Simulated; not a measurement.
BBrOSi (SMILES BrB1O[Si]1)

```xyz
4

B    -0.9162    2.5962    0.1400
Br   -2.6590    3.0277   -0.4621
O    -0.5441    2.1493    1.3552
Si    0.9649    2.2485    0.4286
```

Geometry: PBE0-D3(BJ)/def2-SVP.

Theory: isolated molecule in a Gaussian basis; Kohn-Sham density functional theory, functional PBE0.

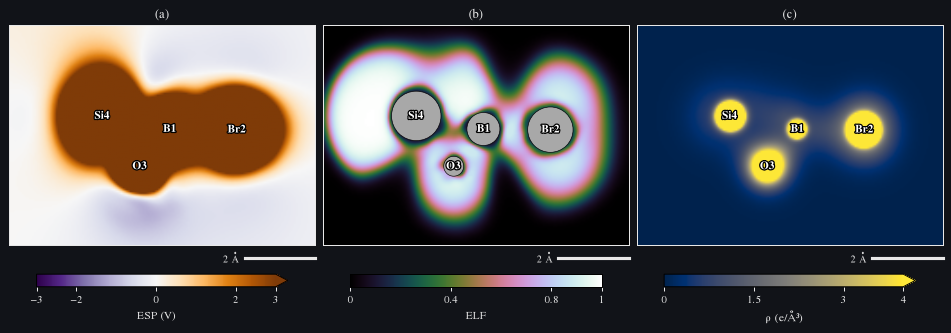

Figure 1. (a) molecular electrostatic potential; (b) electron localisation function; (c) total electron density on the molecular plane. Grey discs cover the atomic cores in the ELF map.

Read the bonding off the picture.

- The plane passes through B, Br, O and Si nuclei.
- B–O (1.35 Å): ρ at the midpoint is about 2.2 e/Å³; the ELF peaks at about 0.90 between the atoms, as expected for a polar covalent bond.
- Si–O (1.77 Å): ρ at the midpoint is about 0.91 e/Å³; the ELF peaks at about 0.80 between the atoms; a shared but strongly polarised pair.
- B–Br (1.89 Å): ρ at the midpoint is about 1.1 e/Å³, with its minimum of 0.93 e/Å³ about 0.6 Å from B; the ELF peaks at about 0.90 between the atoms, as expected for a shared but strongly polarised pair.
- Si–B (1.93 Å): ρ is about 0.72 e/Å³ halfway; the ELF peaks at about 0.70 between the atoms.
- The ELF also peaks beside O3, Br2 and Si4, away from the bonds: lone-pair regions.
- In this plane, outside the dense part of the molecule, the potential is most negative (−1.2 V) near O3.

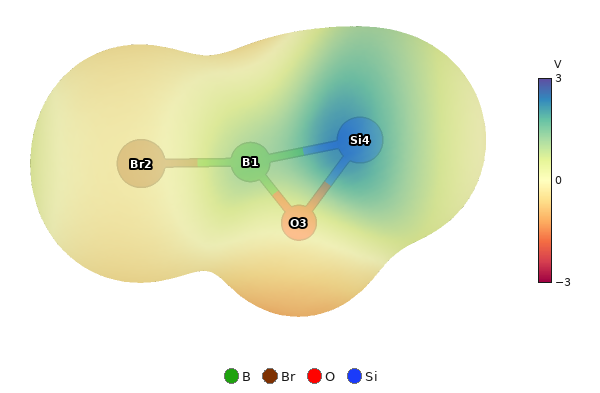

Figure 2. The electrostatic potential painted on the density surface at 0.002 e/bohr³, seen across its widest extent; the colour scale runs from red (negative) to blue (positive).

Which sites attract a positive test charge, and which a negative one?

A positive charge is drawn to the negative regions and a negative charge to the positive ones. The most negative region (about −1.0 V) lies over O3, the most positive (about +2.3 V) over Si4. Br2 shows a σ-hole: about +0.5 V at the tip opposite its bond, against about −0.3 V on its flanks. O3 is a likely acceptor of a hydrogen bond.

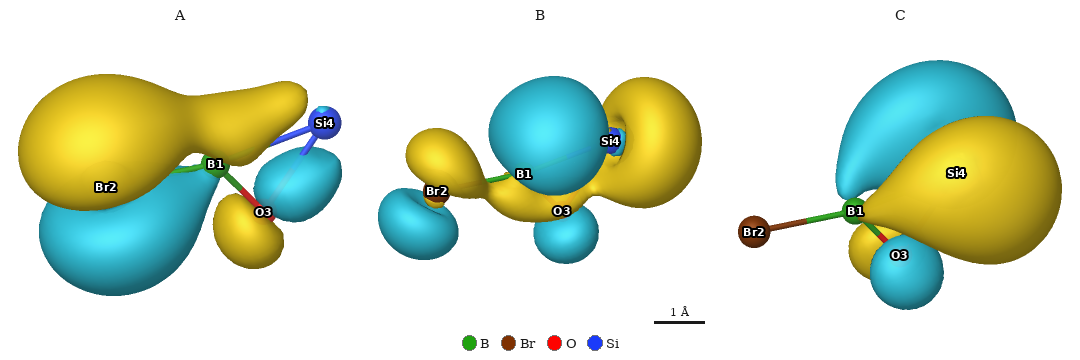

Figure 3. Three frontier orbitals at ±0.1 Å⁻³ᐟ² (yellow and cyan are the two phases), in no order.

Which picture is the HOMO−1, the HOMO and the LUMO?

A is the HOMO−1 (−8.90 eV). By Hirshfeld shares it lies mainly on Br2 (about 80 %), B1 (about 10 %) and O3 (about 10 %); it is symmetric in the molecular plane (an in-plane orbital: σ, lone-pair or in-plane π type); largely a lone pair of Br2. B is the HOMO (−6.59 eV). Its weight (Hirshfeld) is mainly on Si4 (about 45 %), B1 (about 25 %), Br2 (about 15 %) and O3 (about 10 %); it is symmetric in the molecular plane (an in-plane orbital: σ, lone-pair or in-plane π type). C is the LUMO (−3.00 eV). Its weight (Hirshfeld) is mainly on Si4 (about 80 %), O3 (about 10 %) and B1 (about 10 %); it changes sign across the molecular plane (π type); π-antibonding (a node) across B1–O3.

What is the HOMO–LUMO gap?

3.59 eV between the orbital energies.

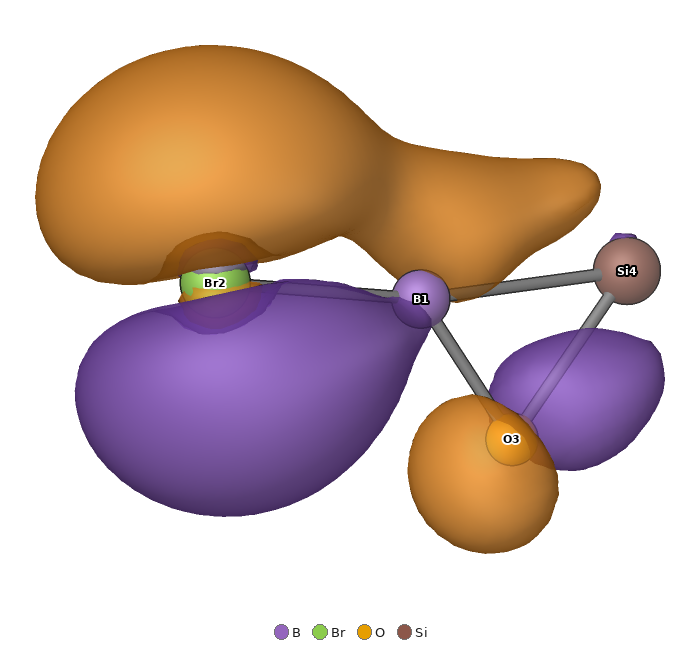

Figure 4. The HOMO−1 at ±0.1 Å⁻³ᐟ² (orange and purple are the two phases), seen at a tilt.

Where does this orbital lie, and at what energy?

It lies mainly on Br2 (about 80 %), B1 (about 10 %) and O3 (about 10 %); it is symmetric in the molecular plane (an in-plane orbital: σ, lone-pair or in-plane π type); largely a lone pair of Br2. Its energy is −8.90 eV.

Run time: the run behind this (4 atoms in its input) took 6 s on one thread of Intel Xeon Platinum 8375C (Ice Lake). Command: `dft run input.yaml --threads 1 --pin off --max-ram 2610MiB --events-out events.jsonl --progress --plain --runs-dir runs`. The host was shared, so the time is rough. The program was a development build.
